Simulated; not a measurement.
# Run report: SiH₃Br, frequency calculation

The run: frequency calculation of SiH₃Br. Method and program: wB97X/6-31G*, RKS.

The geometry was optimised with wB97X/6-31G*. Figures and captions count atoms from 1; the log counts them from 0 in places.

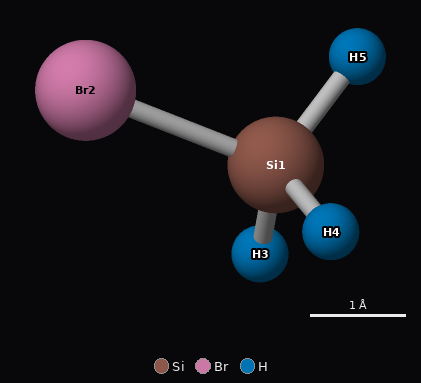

**Figure 1.** The input geometry (ball-and-stick view, seen at a tilt; atoms are numbered from 1 in the order of the input).

**Key numbers**

```tsv
quantity	value
outcome	converged
total energy	−2865.186863 hartree
basis functions	60
largest force	0.002 eV/Å
zero-point energy	0.026369 hartree
dipole moment	1.74 D
wavenumbers, lowest and highest	441 and 2331 cm⁻¹
hardware	1 thread of Arm Neoverse V1, 24 GiB of memory available, shared host
wall time	59 s
peak memory	0.15 GiB
```

**Input**
```yaml
crystal:
  periodic: [false, false, false]
  atoms:
    - {symbol: Si, position_ang: [-0.146715, 0.055832, -0.043014]}
    - {symbol: Br, position_ang: [1.858435, -0.707194, 0.544846]}
    - {symbol: H, position_ang: [-1.066112, -0.104093, 1.106050]}
    - {symbol: H, position_ang: [-0.627540, -0.729674, -1.201894]}
    - {symbol: H, position_ang: [-0.018077, 1.485139, -0.405988]}
basis:
  gaussian: {orbitals: "6-31G*"}
total_charge: 0
hamiltonian: {xc: {name: wB97X, parameters: {omega: 0.3/bohr}}}
phonons: {}
```

Command:
```bash
dft run molecule.yaml --threads 1 --pin off --max-ram 3480MiB --events-out events.jsonl --progress --plain --runs-dir runs
```

**The program's output**
```
Functional definition: wB97X
  name "wB97X"
  parameter omega = 0.3/bohr
  parameter cx = 0.157706
  parameter cx1 = 0.726479
  parameter cx2 = 1.04760
  parameter cx3 = -5.70635
  parameter cx4 = 13.2794
  parameter css1 = -4.33879
  parameter css2 = 18.2308
  parameter css3 = -31.7430
  parameter css4 = 17.2901
  parameter cos1 = 2.37031
  parameter cos2 = -11.3995
  parameter cos3 = 6.58405
  parameter cos4 = -3.78132
  exchange = spin_sum(e_x_unif_sr(omega)*poly(b97_u_x, 1 - cx, cx1, cx2, cx3, cx4)) + cx*exact_x_sr(omega)
      + exact_x_lr(omega)
  correlation = spin_sum(e_c_pw_same_spin*poly(b97_u_same, 1, css1, css2, css3, css4))
      + integral(e_c_pw_opposite_spin*poly(b97_u_opposite, 1, cos1, cos2, cos3, cos4))
622 factors; integrals over basis functions are off by at most 7.9e-4 eV
181 factors; integrals over basis functions are off by at most 2.6e-6 eV
mean field evaluation 1: about -77965.3784 eV, gradient 9.4e0 eV
mean field evaluation 2: about -77965.6371 eV, gradient 4.5e0 eV
mean field evaluation 4: about -77965.7009 eV, gradient 4.3e-1 eV
mean field evaluation 8: about -77965.7064 eV, gradient 2.5e-3 eV
mean field -77965.70641654 eV, -2865.1868637539 hartree, gradient 5.3e-5 eV, S^2 0.000000; 0 other end points of the search recorded, 0 dependent functions left out
the calculation of the forces begins
reference -77965.70639229 eV, -2865.1868628626 hartree; 26, 26 occupied and 34, 34 virtual orbitals, 622 factors
these checks for a lower state are left out or cut short: stability, starts, cluster_reference, orbital_swaps, neighbouring_geometries, increment
622 factors; integrals over basis functions are off by at most 7.9e-4 eV
181 factors; integrals over basis functions are off by at most 2.6e-6 eV
mean field evaluation 16: about -77965.7063 eV, gradient 7.7e-2 eV
mean field -77965.70632049 eV, -2865.1868602243 hartree, gradient 3.0e-6 eV, S^2 0.000000; 0 other end points of the search recorded, 0 dependent functions left out
[... from here on the field's lines of each further geometry are left out, up to the last ...]
the calculation of the forces begins
reference -77965.70638653 eV, -2865.1868626512 hartree; 26, 26 occupied and 34, 34 virtual orbitals, 622 factors
these checks for a lower state are left out or cut short: stability, starts, cluster_reference, orbital_swaps, neighbouring_geometries, increment
622 factors; integrals over basis functions are off by at most 7.9e-4 eV
181 factors; integrals over basis functions are off by at most 2.6e-6 eV
mean field evaluation 128: about -77965.7064 eV, gradient 2.1e-6 eV
mean field -77965.70640872 eV, -2865.1868634665 hartree, gradient 2.1e-6 eV, S^2 0.000000; 0 other end points of the search recorded, 0 dependent functions left out
the calculation of the forces begins
reference -77965.70638446 eV, -2865.1868625751 hartree; 26, 26 occupied and 34, 34 virtual orbitals, 622 factors
Total energy: -77965.70639229 eV, -2865.1868628626 hartree
Atom 0 at    -0.146715     0.055832    -0.043014 Å, force     0.000297    -0.000149     0.000097 eV/Å
Atom 1 at     1.858435    -0.707194     0.544846 Å, force    -0.001505     0.000592    -0.000446 eV/Å
Atom 2 at    -1.066112    -0.104093     1.106050 Å, force     0.000254    -0.000234     0.000481 eV/Å
Atom 3 at    -0.627540    -0.729674    -1.201894 Å, force     0.000380    -0.000414    -0.000185 eV/Å
Atom 4 at    -0.018077     1.485139    -0.405988 Å, force     0.000574     0.000204     0.000054 eV/Å
Dipole moment:    -0.325848     0.123996    -0.095530 e Å
Vibrations: 440.76 641.33 641.36 953.01 958.78 958.79 2318.16 2331.17 2331.18 cm⁻¹, zero-point energy 0.717531 eV
```

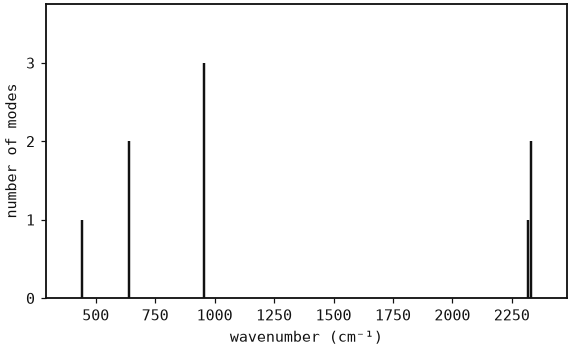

**Figure 2.** Harmonic vibrational wavenumbers from the force constants; neighbouring modes closer than 9 cm⁻¹ are counted in one stick. 9 modes from 441 to 2331 cm⁻¹, none imaginary.

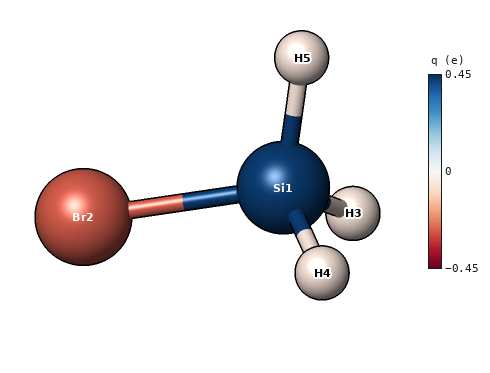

**Figure 3.** Mulliken charges, as the colour of each atom (ball-and-stick view, seen at a tilt; atoms are numbered from 1 in the order of the input). By element: Si +0.43, Br −0.27 and H −0.05 e.
